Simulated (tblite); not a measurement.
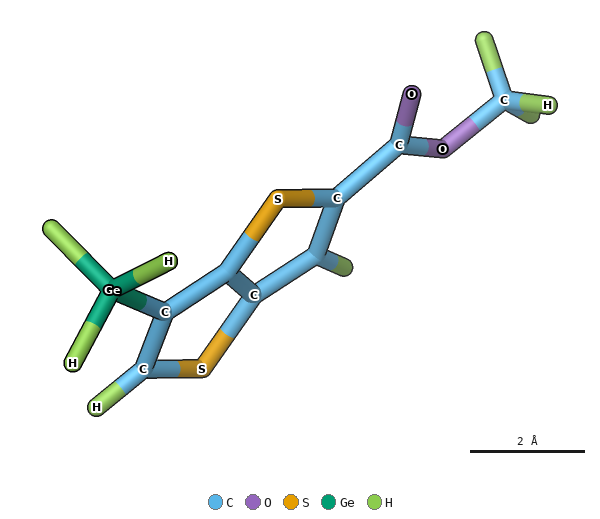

The input geometry (stick view, seen at a tilt). Sticks mark near contacts.

# Geometry relaxation, with input and output: C8H8GeO2S2 (part 1 of 2)

System: C8H8GeO2S2.
Method: GFN2-xTB geometry optimisation, gas phase (tblite 0.8.0).

## Input file
```
{"job": {"xc": "GFN2-xTB", "basis": "xTB", "kind": "relax"}, "charge": 0, "multiplicity": 1}
C     -4.811400    -0.180700    -0.025900
O     -3.463000     0.231400     0.034100
C     -2.388500    -0.685200    -0.024300
O     -2.620500    -1.908700    -0.166900
C     -1.017200    -0.195600     0.057500
C     -0.648100     1.148900     0.190700
C      0.741800     1.268400     0.228200
S      1.809600     2.559500     0.370100
C      3.203400     1.572400     0.288200
C      2.815500     0.233100     0.168000
Ge     4.056000    -1.221000    -0.028300
C      1.431600     0.100900     0.129300
S      0.368000    -1.184200    -0.015200
H     -5.466400     0.716400     0.050800
H     -5.021200    -0.674400    -0.992000
H     -5.057100    -0.866800     0.825400
H     -1.329000     1.986100     0.264200
H      4.216300     1.930800     0.321100
H      4.308800    -1.480700    -1.526900
H      3.470400    -2.489200     0.637500
H      5.392100    -0.844500     0.671100
```

The first line tells a small driver script what to run in tblite; the rest is the geometry in Å.

Hardware: 1 CPU thread, shared host.

Launch command:
```bash
OMP_NUM_THREADS=1 python <driver script> task.json out
```

## Log
```
step      E/eV     max force
  0   -1026.44162    3.554
  1   -1026.81699    3.465
  2   -1026.96310    0.948
  3   -1027.01359    0.586
  4   -1027.05244    0.406
  5   -1027.07290    0.363
  6   -1027.09445    0.348
  7   -1027.11246    0.314
  8   -1027.12465    0.287
  9   -1027.13356    0.219
 10   -1027.14120    0.223
 11   -1027.14594    0.145
 12   -1027.14879    0.137
 13   -1027.15108    0.122
 14   -1027.15311    0.144
 15   -1027.15449    0.106
 16   -1027.15533    0.078
 17   -1027.15600    0.061
 18   -1027.15670    0.072
 19   -1027.15727    0.072
 20   -1027.15763    0.039
 21   -1027.15763    0.039
 22   -1027.15778    0.029
 23   -1027.15814    0.034
 24   -1027.15821    0.032
 25   -1027.15834    0.028
 26   -1027.15844    0.029
 27   -1027.15852    0.027
 28   -1027.15863    0.023
 29   -1027.15876    0.037
 30   -1027.15890    0.038
 31   -1027.15903    0.034
 32   -1027.15918    0.028
 33   -1027.15936    0.035
 34   -1027.15955    0.035
 35   -1027.15974    0.030
 36   -1027.15992    0.029
 37   -1027.16007    0.029
 38   -1027.16025    0.034
 39   -1027.16047    0.041
 40   -1027.16073    0.038
 41   -1027.16095    0.031
 42   -1027.16108    0.022
 43   -1027.16116    0.018
 44   -1027.16123    0.022
 45   -1027.16131    0.023
 46   -1027.16140    0.021
 47   -1027.16150    0.022
 48   -1027.16162    0.024
 49   -1027.16174    0.027
 50   -1027.16186    0.031
 51   -1027.16194    0.024
 52   -1027.16202    0.018
 53   -1027.16210    0.022
 54   -1027.16219    0.021
 55   -1027.16228    0.027
 56   -1027.16238    0.025
 57   -1027.16250    0.026
 58   -1027.16266    0.032
 59   -1027.16286    0.042
 60   -1027.16305    0.047
 61   -1027.16319    0.039
 62   -1027.16333    0.035
 63   -1027.16352    0.038
 64   -1027.16375    0.038
 65   -1027.16393    0.028
 66   -1027.16403    0.023
 67   -1027.16409    0.022
 68   -1027.16418    0.026
 69   -1027.16433    0.032
 70   -1027.16452    0.032
 71   -1027.16468    0.025
 72   -1027.16476    0.022
 73   -1027.16481    0.026
 74   -1027.16488    0.023
 75   -1027.16501    0.021
 76   -1027.16512    0.024
 77   -1027.16527    0.027
 78   -1027.16542    0.028
 79   -1027.16557    0.024
 80   -1027.16569    0.018
 81   -1027.16576    0.019
 82   -1027.16583    0.020
 83   -1027.16590    0.023
 84   -1027.16598    0.023
 85   -1027.16607    0.028
 86   -1027.16617    0.029
 87   -1027.16625    0.017
 88   -1027.16630    0.017
 89   -1027.16633    0.014
 90   -1027.16637    0.021
 91   -1027.16645    0.026
 92   -1027.16656    0.025
 93   -1027.16670    0.035
 94   -1027.16683    0.027
 95   -1027.16698    0.027
 96   -1027.16716    0.026
 97   -1027.16737    0.031
 98   -1027.16757    0.031
 99   -1027.16773    0.043
100   -1027.16791    0.045
101   -1027.16816    0.043
102   -1027.16868    0.032
103   -1027.16883    0.029
104   -1027.16894    0.016
105   -1027.16898    0.016
106   -1027.16902    0.011
107   -1027.16904    0.011
108   -1027.16906    0.009
109   -1027.16907    0.007
110   -1027.16908    0.005
111   -1027.16909    0.006
112   -1027.16910    0.007
113   -1027.16911    0.008
114   -1027.16911    0.008
115   -1027.16912    0.006
116   -1027.16913    0.009
117   -1027.16914    0.009
118   -1027.16915    0.008
119   -1027.16916    0.007
120   -1027.16917    0.005
121   -1027.16918    0.006
122   -1027.16918    0.006
123   -1027.16919    0.004
124   -1027.16919    0.004
```

## Trajectory as extended XYZ (Å, eV, eV/Å), 12 frames, from step=0 to step=124
```
21
Properties=species:S:1:pos:R:3:forces:R:3 step=0 energy=-1026.44162
C    -4.8114   -0.1807   -0.0259   -0.3550  -0.5720   0.1850
O    -3.4630    0.2314    0.0341    2.1710  -0.1410   0.1300
C    -2.3885   -0.6852   -0.0243   -2.1100  -2.8200  -0.4750
O    -2.6205   -1.9087   -0.1669    0.3900   2.8430   0.3770
C    -1.0172   -0.1956    0.0575   -0.9990   2.4850   0.2120
C    -0.6481    1.1489    0.1907   -0.4680  -0.3920  -0.0020
C     0.7418    1.2684    0.2282   -1.2190   1.0620   0.0890
S     1.8096    2.5595    0.3701    0.6670   2.3560   0.2120
C     3.2034    1.5724    0.2882   -0.8210  -1.9590  -0.1600
C     2.8155    0.2331    0.1680    1.4490   1.0090   0.0360
Ge    4.0560   -1.2210   -0.0283    0.6150  -0.7590   0.0900
C     1.4316    0.1009    0.1293    0.5530  -0.6720  -0.0410
S     0.3680   -1.1842   -0.0152   -0.3370  -2.6050  -0.2530
H    -5.4664    0.7164    0.0508    0.7570  -0.4120   0.0010
H    -5.0212   -0.6744   -0.9920    0.0890  -0.0160   0.4200
H    -5.0571   -0.8668    0.8254    0.2180   0.3530  -0.7010
H    -1.3290    1.9861    0.2642    0.0580  -0.3270  -0.0430
H     4.2163    1.9308    0.3211   -0.2740   0.1430   0.0480
H     4.3088   -1.4807   -1.5269   -0.0570   0.0450   0.6250
H     3.4704   -2.4892    0.6375    0.2980   0.5710  -0.3530
H     5.3921   -0.8445    0.6711   -0.6250  -0.1920  -0.3960
21
Properties=species:S:1:pos:R:3:forces:R:3 step=11 energy=-1027.14594
C    -4.7233   -0.1952   -0.0239    0.0700   0.0340   0.0060
O    -3.3727    0.2444    0.0471    0.0210   0.0780   0.0170
C    -2.4195   -0.6982   -0.0295    0.0170  -0.0430  -0.0150
O    -2.6530   -1.8751   -0.1587    0.0150  -0.0560   0.0030
C    -1.0759   -0.1278    0.0580    0.0790   0.0120   0.0110
C    -0.6971    1.1856    0.1963    0.0580  -0.0740  -0.0060
C     0.6992    1.3040    0.2340   -0.0140   0.0360  -0.0130
S     1.8146    2.6203    0.3744   -0.0390   0.0660   0.0140
C     3.1451    1.5182    0.2833   -0.0990   0.0330   0.0110
C     2.7885    0.2095    0.1537    0.0260   0.0490   0.0030
Ge    4.0622   -1.2412   -0.0221    0.0400  -0.1000  -0.0410
C     1.3771    0.0916    0.1242    0.0420  -0.0430  -0.0070
S     0.2821   -1.2301   -0.0235   -0.0820   0.0930  -0.0040
H    -5.3066    0.7195    0.0569   -0.1080  -0.0960  -0.0110
H    -4.9224   -0.7054   -0.9704    0.0680   0.0580   0.0280
H    -4.9567   -0.8834    0.7936    0.0680   0.0670  -0.0180
H    -1.3834    2.0096    0.2637   -0.0260  -0.0630  -0.0050
H     4.1387    1.9238    0.3347   -0.0230  -0.0520   0.0030
H     4.3281   -1.5096   -1.4687   -0.0200  -0.0080   0.0360
H     3.5059   -2.4694    0.6073    0.0060  -0.0140   0.0070
H     5.3602   -0.8742    0.6264   -0.0990   0.0240  -0.0200
21
Properties=species:S:1:pos:R:3:forces:R:3 step=22 energy=-1027.15778
C    -4.6992   -0.1863   -0.0225    0.0070  -0.0050   0.0030
O    -3.3545    0.2641    0.0519    0.0010   0.0090   0.0010
C    -2.4126   -0.6939   -0.0274   -0.0060   0.0040  -0.0050
O    -2.6569   -1.8691   -0.1552   -0.0180   0.0100   0.0060
C    -1.0686   -0.1332    0.0571   -0.0090   0.0000   0.0000
C    -0.6988    1.1812    0.1950    0.0010  -0.0050  -0.0010
C     0.6943    1.3082    0.2305   -0.0010  -0.0060  -0.0040
S     1.8052    2.6264    0.3794   -0.0210   0.0020   0.0060
C     3.1325    1.5211    0.2872    0.0070   0.0180  -0.0010
C     2.7813    0.2123    0.1494    0.0220   0.0070  -0.0030
Ge    4.0444   -1.2500   -0.0272    0.0150  -0.0210  -0.0060
C     1.3724    0.0946    0.1179    0.0160   0.0070  -0.0040
S     0.2845   -1.2301   -0.0297   -0.0070   0.0230  -0.0090
H    -5.3233    0.7006    0.0546    0.0250   0.0050  -0.0010
H    -4.8764   -0.6972   -0.9712    0.0020  -0.0160   0.0090
H    -4.9130   -0.8756    0.7969   -0.0030  -0.0200  -0.0100
H    -1.4013    1.9908    0.2627    0.0050  -0.0140   0.0020
H     4.1277    1.9196    0.3412    0.0150  -0.0040   0.0080
H     4.3189   -1.5246   -1.4675   -0.0260  -0.0100  -0.0090
H     3.5053   -2.4804    0.6109   -0.0240  -0.0020   0.0100
H     5.3293   -0.8612    0.6227   -0.0030   0.0160   0.0080
21
Properties=species:S:1:pos:R:3:forces:R:3 step=33 energy=-1027.15936
C    -4.6926   -0.1893   -0.0219   -0.0130  -0.0030   0.0020
O    -3.3503    0.2664    0.0537   -0.0020  -0.0040  -0.0080
C    -2.4105   -0.6932   -0.0274    0.0080  -0.0260   0.0020
O    -2.6624   -1.8675   -0.1503    0.0200   0.0150  -0.0020
C    -1.0645   -0.1359    0.0513    0.0130   0.0020  -0.0030
C    -0.6951    1.1776    0.1944   -0.0060   0.0250   0.0030
C     0.6974    1.3102    0.2276    0.0020  -0.0060  -0.0030
S     1.8061    2.6287    0.3875   -0.0020   0.0080   0.0050
C     3.1372    1.5264    0.2910   -0.0070   0.0270   0.0030
C     2.7872    0.2186    0.1427   -0.0060   0.0110   0.0020
Ge    4.0373   -1.2527   -0.0279   -0.0080   0.0030  -0.0060
C     1.3786    0.0998    0.1070   -0.0060  -0.0080  -0.0020
S     0.2928   -1.2262   -0.0464   -0.0020  -0.0160  -0.0070
H    -5.3185    0.6958    0.0545    0.0040   0.0110   0.0000
H    -4.8677   -0.7026   -0.9698    0.0080   0.0000  -0.0010
H    -4.9063   -0.8815    0.7950    0.0060  -0.0060   0.0060
H    -1.3989    1.9842    0.2691   -0.0210   0.0190   0.0050
H     4.1323    1.9256    0.3530   -0.0090  -0.0090   0.0030
H     4.2881   -1.5439   -1.4679    0.0080  -0.0120  -0.0170
H     3.4807   -2.4670    0.6230   -0.0110  -0.0210   0.0260
H     5.3203   -0.8564    0.6185    0.0230  -0.0110  -0.0070
21
Properties=species:S:1:pos:R:3:forces:R:3 step=45 energy=-1027.16131
C    -4.6803   -0.1982   -0.0208   -0.0130  -0.0020   0.0000
O    -3.3396    0.2601    0.0506   -0.0010  -0.0050  -0.0050
C    -2.3974   -0.6965   -0.0315    0.0110   0.0150  -0.0040
O    -2.6423   -1.8726   -0.1475    0.0010   0.0010  -0.0090
C    -1.0561   -0.1293    0.0375    0.0070  -0.0040   0.0010
C    -0.6950    1.1854    0.1953   -0.0010  -0.0060   0.0000
C     0.6974    1.3221    0.2238   -0.0070   0.0070   0.0040
S     1.8041    2.6399    0.4071   -0.0140  -0.0020   0.0010
C     3.1366    1.5405    0.3016    0.0080  -0.0050  -0.0010
C     2.7897    0.2346    0.1308   -0.0050   0.0050   0.0040
Ge    4.0149   -1.2594   -0.0296    0.0070  -0.0040  -0.0010
C     1.3816    0.1152    0.0863   -0.0060   0.0080   0.0060
S     0.3030   -1.2136   -0.0826    0.0040   0.0020   0.0030
H    -5.3049    0.6874    0.0560   -0.0200   0.0060   0.0020
H    -4.8546   -0.7121   -0.9682   -0.0100  -0.0060  -0.0090
H    -4.8900   -0.8905    0.7968   -0.0030  -0.0060   0.0100
H    -1.4062    1.9851    0.2870    0.0170  -0.0010  -0.0020
H     4.1299    1.9389    0.3784    0.0220   0.0060  -0.0020
H     4.2389   -1.5969   -1.4650   -0.0120  -0.0070  -0.0020
H     3.4409   -2.4420    0.6677    0.0060  -0.0020   0.0030
H     5.3204   -0.8811    0.5830    0.0100   0.0010  -0.0010
```

Time and hardware: the GFN2-xTB geometry optimisation behind this (21 atoms in its input) took 1.7 s on one thread of Arm Neoverse V1. The machine was shared, so the time is rough.
